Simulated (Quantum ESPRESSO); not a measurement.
BN: relaxation of cell and atoms (part 1 of 2)

BN (F-43m, 2 atoms in the cell), computed with Kohn-Sham DFT of a periodic cell, PBEsol, PseudoDojo 0.4.1 SR PBEsol standard, no spin polarisation (Quantum ESPRESSO 7.5).

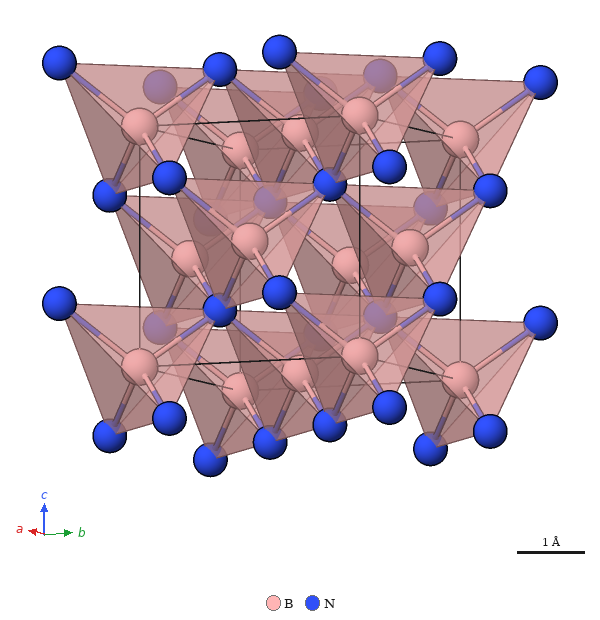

Figure 1. The input geometry (polyhedral view of the cell 4 times as large as that of the calculation, set on its symmetry axes, seen at an oblique angle; polyhedra are completed across the faces of the cell).

## The input
```
&CONTROL
  calculation = 'vc-relax'
  prefix = 'pwscf'
  outdir = './tmp'
  pseudo_dir = './pseudo'
  tprnfor = .true.
  tstress = .true.
  disk_io = 'low'
  nstep = 40
  forc_conv_thr = 0.0004
  etot_conv_thr = 1d-05
/
&SYSTEM
  ibrav = 0
  nat = 2
  ntyp = 2
  ecutwfc = 84
  nbnd = 9
  occupations = 'fixed'
/
&ELECTRONS
  conv_thr = 4d-10
  electron_maxstep = 120
  mixing_beta = 0.5
/
&IONS
  ion_dynamics = 'bfgs'
/
&CELL
  cell_dynamics = 'bfgs'
  press = 500
  press_conv_thr = 0.3
/
ATOMIC_SPECIES
B     10.8100 B.upf
N     14.0070 N.upf
CELL_PARAMETERS angstrom
   0.0000000000    1.8075000000    1.8075000000
   1.8075000000    0.0000000000    1.8075000000
   1.8075000000    1.8075000000    0.0000000000
ATOMIC_POSITIONS crystal
B      0.0000000000    0.0000000000    0.0000000000
N      0.2500000000    0.2500000000    0.2500000000
K_POINTS automatic
16 16 16 0 0 0
```

Hardware: 1 thread of AMD EPYC 7571, 176 GiB of memory available, shared host.

Command:
```bash
OMP_NUM_THREADS=1 pw.x -in pw.in > pw.out
```

## What the program printed
```
This program is part of the open-source Quantum ESPRESSO suite
     for quantum simulation of materials; please cite
         "P. Giannozzi et al., J. Phys.:Condens. Matter 21 395502 (2009);
         "P. Giannozzi et al., J. Phys.:Condens. Matter 29 465901 (2017);
         "P. Giannozzi et al., J. Chem. Phys. 152 154105 (2020);
          URL
     in publications or presentations arising from this work. More details at

     Message from routine setup:
     using ibrav=0 with symmetry is DISCOURAGED, use correct ibrav instead

     G-vector sticks info
     --------------------
     sticks:   dense  smooth     PW     G-vecs:    dense   smooth      PW
     Sum         547     547    163                 8363     8363    1459

     Using Slab Decomposition

     bravais-lattice index     =            0
     lattice parameter (alat)  =       4.8305  a.u.
     unit-cell volume          =      79.7006 (a.u.)^3
     number of atoms/cell      =            2
     number of atomic types    =            2
     number of electrons       =         8.00
     number of Kohn-Sham states=            9
     kinetic-energy cutoff     =      84.0000  Ry
     charge density cutoff     =     336.0000  Ry
     scf convergence threshold =      4.0E-10
     mixing beta               =       0.5000
     number of iterations used =            8  plain     mixing
     energy convergence thresh.=      1.0E-05
     force convergence thresh. =      4.0E-04
     press convergence thresh. =      3.0E-01
     Exchange-correlation= PBESOL
                           (   1   4  10   8   0   0   0)
     nstep                     =           40

     celldm(1)=   4.830501  celldm(2)=   0.000000  celldm(3)=   0.000000
     celldm(4)=   0.000000  celldm(5)=   0.000000  celldm(6)=   0.000000

     crystal axes: (cart. coord. in units of alat)
               a(1) = (   0.000000   0.707107   0.707107 )
               a(2) = (   0.707107   0.000000   0.707107 )
               a(3) = (   0.707107   0.707107   0.000000 )

     reciprocal axes: (cart. coord. in units 2 pi/alat)
               b(1) = ( -0.707107  0.707107  0.707107 )
               b(2) = (  0.707107 -0.707107  0.707107 )
               b(3) = (  0.707107  0.707107 -0.707107 )

     PseudoPot. # 1 for B  read from file:
     B.upf
     Pseudo is Norm-conserving + core correction, Zval =  3.0
     Generated using ONCVPSP code by D. R. Hamann
     Using radial grid of 1534 points,  4 beta functions with:
                l(1) =   0
                l(2) =   0
                l(3) =   1
                l(4) =   1

     PseudoPot. # 2 for N  read from file:
     N.upf
     Pseudo is Norm-conserving + core correction, Zval =  5.0
     Generated using ONCVPSP code by D. R. Hamann
     Using radial grid of 1058 points,  4 beta functions with:
                l(1) =   0
                l(2) =   0
                l(3) =   1
                l(4) =   1

     atomic species   valence    mass     pseudopotential
     B                 3.00    10.81000     B ( 1.00)
     N                 5.00    14.00700     N ( 1.00)

     24 Sym. Ops. (no inversion) found

   Cartesian axes

     site n.     atom                  positions (alat units)
         1        B      tau(   1) = (   0.0000000   0.0000000   0.0000000  )
         2        N      tau(   2) = (   0.3535534   0.3535534   0.3535534  )

     number of k points=   145

     Number of k-points >= 100: set verbosity='high' to print them.

     Dense  grid:     8363 G-vectors     FFT dimensions: (  30,  30,  30)

     Initial potential from superposition of free atoms

     starting charge       7.9997, renormalised to       8.0000
     Starting wfcs are    8 randomized atomic wfcs +    1 random wfcs

     Self-consistent Calculation

     iteration #  1     ecut=    84.00 Ry     beta= 0.50
     Davidson diagonalization with overlap
     ethr =  1.00E-02,  avg # of iterations =  5.2

     total energy              =     -26.70757703 Ry
     estimated scf accuracy    <       0.20555500 Ry

     iteration #  2     ecut=    84.00 Ry     beta= 0.50
     Davidson diagonalization with overlap
     ethr =  2.57E-03,  avg # of iterations =  1.1

     total energy              =     -26.74282771 Ry
     estimated scf accuracy    <       0.02008902 Ry

     iteration #  3     ecut=    84.00 Ry     beta= 0.50
     Davidson diagonalization with overlap
     ethr =  2.51E-04,  avg # of iterations =  1.1

     total energy              =     -26.74420366 Ry
     estimated scf accuracy    <       0.00302027 Ry

     iteration #  4     ecut=    84.00 Ry     beta= 0.50
     Davidson diagonalization with overlap
     ethr =  3.78E-05,  avg # of iterations =  1.3

     total energy              =     -26.74435619 Ry
     estimated scf accuracy    <       0.00004130 Ry

     iteration #  5     ecut=    84.00 Ry     beta= 0.50
     Davidson diagonalization with overlap
     ethr =  5.16E-07,  avg # of iterations =  2.8

     total energy              =     -26.74436480 Ry
     estimated scf accuracy    <       0.00000444 Ry

     iteration #  6     ecut=    84.00 Ry     beta= 0.50
     Davidson diagonalization with overlap
     ethr =  5.55E-08,  avg # of iterations =  1.1

     total energy              =     -26.74436557 Ry
     estimated scf accuracy    <       0.00000001 Ry

     iteration #  7     ecut=    84.00 Ry     beta= 0.50
     Davidson diagonalization with overlap
     ethr =  1.49E-10,  avg # of iterations =  3.5

     total energy              =     -26.74436558 Ry
     estimated scf accuracy    <          9.3E-09 Ry

     iteration #  8     ecut=    84.00 Ry     beta= 0.50
     Davidson diagonalization with overlap
     ethr =  1.16E-10,  avg # of iterations =  1.1

     End of self-consistent calculation

     Number of k-points >= 100: set verbosity='high' to print the bands.

     highest occupied, lowest unoccupied level (ev):    11.1277   15.4694

!    total energy              =     -26.74436559 Ry
     estimated scf accuracy    <          1.5E-10 Ry

     The total energy is the sum of the following terms:
     one-electron contribution =       4.72996069 Ry
     hartree contribution      =       3.53331488 Ry
     xc contribution           =      -8.66685524 Ry
     ewald contribution        =     -26.34078590 Ry

     convergence has been achieved in   8 iterations

     Forces acting on atoms (cartesian axes, Ry/au):

     atom    1 type  1   force =     0.00000000    0.00000000    0.00000000
     atom    2 type  2   force =     0.00000000    0.00000000    0.00000000

     Total force =     0.000000     Total SCF correction =     0.000000

     Computing stress (Cartesian axis) and pressure

          total   stress  (Ry/bohr**3)                   (kbar)     P=      -23.93
  -0.00016269  -0.00000000  -0.00000000          -23.93       -0.00       -0.00
  -0.00000000  -0.00016269  -0.00000000           -0.00      -23.93       -0.00
  -0.00000000  -0.00000000  -0.00016269           -0.00       -0.00      -23.93

     BFGS Geometry Optimization
     Energy error            =      8.1E-02 Ry
     Gradient error          =      5.8E-33 Ry/Bohr
     Cell gradient error     =      5.2E+02 kbar

     number of scf cycles    =   1
     number of bfgs steps    =   0

     enthalpy           new  =     -26.4734687988 Ry

     new trust radius        =       0.1589823938 bohr
     new conv_thr            =       0.0000000004 Ry

     new unit-cell volume =     60.25020 a.u.^3 (     8.92816 Ang^3 )
     density =      4.61569 g/cm^3

CELL_PARAMETERS (angstrom)
   0.000000000   1.646559041   1.646559041
   1.646559041   0.000000000   1.646559041
   1.646559041   1.646559041   0.000000000

ATOMIC_POSITIONS (crystal)
B                0.0000000000        0.0000000000        0.0000000000
N                0.2500000000        0.2500000000        0.2500000000

     NEW-OLD atomic charge density approx. for the potential
     New effective cutoffs (rho, wfc):  403.68  101.22

     Self-consistent Calculation

     iteration #  1     ecut=    84.00 Ry     beta= 0.50
     Davidson diagonalization with overlap
     ethr =  1.00E-06,  avg # of iterations =  7.7

     total energy              =     -26.65413663 Ry
     estimated scf accuracy    <       0.00835491 Ry

     iteration #  2     ecut=    84.00 Ry     beta= 0.50
     Davidson diagonalization with overlap
     ethr =  1.04E-04,  avg # of iterations =  1.0

     total energy              =     -26.65440127 Ry
     estimated scf accuracy    <       0.00104164 Ry

     iteration #  3     ecut=    84.00 Ry     beta= 0.50
     Davidson diagonalization with overlap
     ethr =  1.30E-05,  avg # of iterations =  1.0

     total energy              =     -26.65446496 Ry
     estimated scf accuracy    <       0.00005112 Ry

     iteration #  4     ecut=    84.00 Ry     beta= 0.50
     Davidson diagonalization with overlap
     ethr =  6.39E-07,  avg # of iterations =  1.0

     total energy              =     -26.65447010 Ry
     estimated scf accuracy    <       0.00000172 Ry

     iteration #  5     ecut=    84.00 Ry     beta= 0.50
     Davidson diagonalization with overlap
     ethr =  2.15E-08,  avg # of iterations =  2.0

     total energy              =     -26.65447034 Ry
     estimated scf accuracy    <       0.00000001 Ry

     iteration #  6     ecut=    84.00 Ry     beta= 0.50
     Davidson diagonalization with overlap
     ethr =  1.27E-10,  avg # of iterations =  3.1

     total energy              =     -26.65447035 Ry
     estimated scf accuracy    <          6.1E-10 Ry

     iteration #  7     ecut=    84.00 Ry     beta= 0.50
     Davidson diagonalization with overlap
     ethr =  7.61E-12,  avg # of iterations =  2.0

     total energy              =     -26.65447035 Ry
     estimated scf accuracy    <          5.9E-10 Ry

     iteration #  8     ecut=    84.00 Ry     beta= 0.50
     Davidson diagonalization with overlap
     ethr =  7.32E-12,  avg # of iterations =  1.0

     End of self-consistent calculation

     Number of k-points >= 100: set verbosity='high' to print the bands.

     highest occupied, lowest unoccupied level (ev):    16.1868   20.8430

!    total energy              =     -26.65447035 Ry
     estimated scf accuracy    <          3.6E-13 Ry

     The total energy is the sum of the following terms:
     one-electron contribution =       8.35842078 Ry
     hartree contribution      =       3.03610832 Ry
     xc contribution           =      -9.13356468 Ry
     ewald contribution        =     -28.91543476 Ry

     convergence has been achieved in   8 iterations

     Forces acting on atoms (cartesian axes, Ry/au):

     atom    1 type  1   force =     0.00000000   -0.00000000   -0.00000000
     atom    2 type  2   force =     0.00000000    0.00000000    0.00000000

     Total force =     0.000000     Total SCF correction =     0.000000

     Computing stress (Cartesian axis) and pressure

          total   stress  (Ry/bohr**3)                   (kbar)     P=     1722.22
   0.01170744   0.00000000   0.00000000         1722.22        0.00        0.00
   0.00000000   0.01170744   0.00000000            0.00     1722.22        0.00
  -0.00000000   0.00000000   0.01170744           -0.00        0.00     1722.22

     Energy error            =      2.4E-02 Ry
     Gradient error          =      1.3E-31 Ry/Bohr
     Cell gradient error     =      1.2E+03 kbar

     number of scf cycles    =   2
     number of bfgs steps    =   1

     enthalpy           old  =     -26.4734687988 Ry
     enthalpy           new  =     -26.4496840720 Ry

     CASE: enthalpy          _new > enthalpy          _old

     new trust radius        =       0.0577538386 bohr
     new conv_thr            =       0.0000000004 Ry

     new unit-cell volume =     71.86896 a.u.^3 (    10.64988 Ang^3 )
     density =      3.86949 g/cm^3

CELL_PARAMETERS (angstrom)
   0.000000000   1.746243962   1.746243962
   1.746243962   0.000000000   1.746243962
   1.746243962   1.746243962   0.000000000

ATOMIC_POSITIONS (crystal)
B                0.0000000000        0.0000000000        0.0000000000
N                0.2500000000        0.2500000000        0.2500000000

     NEW-OLD atomic charge density approx. for the potential
     New effective cutoffs (rho, wfc):  358.91   89.99

     Self-consistent Calculation

     iteration #  1     ecut=    84.00 Ry     beta= 0.50
     Davidson diagonalization with overlap
     ethr =  1.00E-06,  avg # of iterations =  6.7

     total energy              =     -26.73387240 Ry
     estimated scf accuracy    <       0.00310895 Ry

     iteration #  2     ecut=    84.00 Ry     beta= 0.50
     Davidson diagonalization with overlap
     ethr =  3.89E-05,  avg # of iterations =  1.0

     total energy              =     -26.73405218 Ry
     estimated scf accuracy    <       0.00040373 Ry

     iteration #  3     ecut=    84.00 Ry     beta= 0.50
     Davidson diagonalization with overlap
     ethr =  5.05E-06,  avg # of iterations =  1.0

     total energy              =     -26.73407630 Ry
     estimated scf accuracy    <       0.00003655 Ry

     iteration #  4     ecut=    84.00 Ry     beta= 0.50
     Davidson diagonalization with overlap
     ethr =  4.57E-07,  avg # of iterations =  1.0

     total energy              =     -26.73408011 Ry
     estimated scf accuracy    <       0.00000093 Ry

     iteration #  5     ecut=    84.00 Ry     beta= 0.50
     Davidson diagonalization with overlap
     ethr =  1.16E-08,  avg # of iterations =  2.0

     total energy              =     -26.73408028 Ry
     estimated scf accuracy    <          4.0E-09 Ry

     iteration #  6     ecut=    84.00 Ry     beta= 0.50
     Davidson diagonalization with overlap
     ethr =  4.96E-11,  avg # of iterations =  3.7

     total energy              =     -26.73408028 Ry
     estimated scf accuracy    <          5.1E-10 Ry

     iteration #  7     ecut=    84.00 Ry     beta= 0.50
     Davidson diagonalization with overlap
     ethr =  6.37E-12,  avg # of iterations =  2.0

     total energy              =     -26.73408028 Ry
     estimated scf accuracy    <          5.1E-10 Ry

     iteration #  8     ecut=    84.00 Ry     beta= 0.50
     Davidson diagonalization with overlap
     ethr =  6.37E-12,  avg # of iterations =  1.0

     End of self-consistent calculation

     Number of k-points >= 100: set verbosity='high' to print the bands.

     highest occupied, lowest unoccupied level (ev):    12.8611   17.3235

!    total energy              =     -26.73408028 Ry
     estimated scf accuracy    <          4.7E-12 Ry

     The total energy is the sum of the following terms:
     one-electron contribution =       6.01783662 Ry
     hartree contribution      =       3.34406787 Ry
     xc contribution           =      -8.83119729 Ry
     ewald contribution        =     -27.26478749 Ry

     convergence has been achieved in   8 iterations

     Forces acting on atoms (cartesian axes, Ry/au):

     atom    1 type  1   force =    -0.00000000   -0.00000000    0.00000000
     atom    2 type  2   force =     0.00000000    0.00000000   -0.00000000

     Total force =     0.000000     Total SCF correction =     0.000000

     Computing stress (Cartesian axis) and pressure

          total   stress  (Ry/bohr**3)                   (kbar)     P=      446.54
   0.00303549   0.00000000  -0.00000000          446.54        0.00       -0.00
   0.00000000   0.00303549   0.00000000            0.00      446.54        0.00
   0.00000000   0.00000000   0.00303549            0.00        0.00      446.54

     Energy error            =      1.6E-02 Ry
     Gradient error          =      3.6E-32 Ry/Bohr
     Cell gradient error     =      5.3E+01 kbar

     number of scf cycles    =   3
     number of bfgs steps    =   1

     enthalpy           old  =     -26.4734687988 Ry
     enthalpy           new  =     -26.4898026598 Ry

     CASE: enthalpy          _new < enthalpy          _old

     new trust radius        =       0.0062611044 bohr
     new conv_thr            =            4.0E-12 Ry

     new unit-cell volume =     71.07571 a.u.^3 (    10.53233 Ang^3 )
     density =      3.91267 g/cm^3

CELL_PARAMETERS (angstrom)
   0.000000000   1.739795514   1.739795514
   1.739795514   0.000000000   1.739795514
   1.739795514   1.739795514   0.000000000

ATOMIC_POSITIONS (crystal)
B                0.0000000000        0.0000000000       -0.0000000000
N                0.2500000000        0.2500000000        0.2500000000

     NEW-OLD atomic charge density approx. for the potential
     New effective cutoffs (rho, wfc):  361.58   90.66

     Self-consistent Calculation

     iteration #  1     ecut=    84.00 Ry     beta= 0.50
     Davidson diagonalization with overlap
     ethr =  1.00E-06,  avg # of iterations =  3.0

     total energy              =     -26.73150797 Ry
     estimated scf accuracy    <       0.00001312 Ry

     iteration #  2     ecut=    84.00 Ry     beta= 0.50
     Davidson diagonalization with overlap
     ethr =  1.64E-07,  avg # of iterations =  1.1

     total energy              =     -26.73150889 Ry
     estimated scf accuracy    <       0.00000167 Ry
```

The PBEsol cell relaxation behind this (2 atoms in its input) took 2.7 min on one thread of AMD EPYC 7571. The machine was shared, so the time is rough.
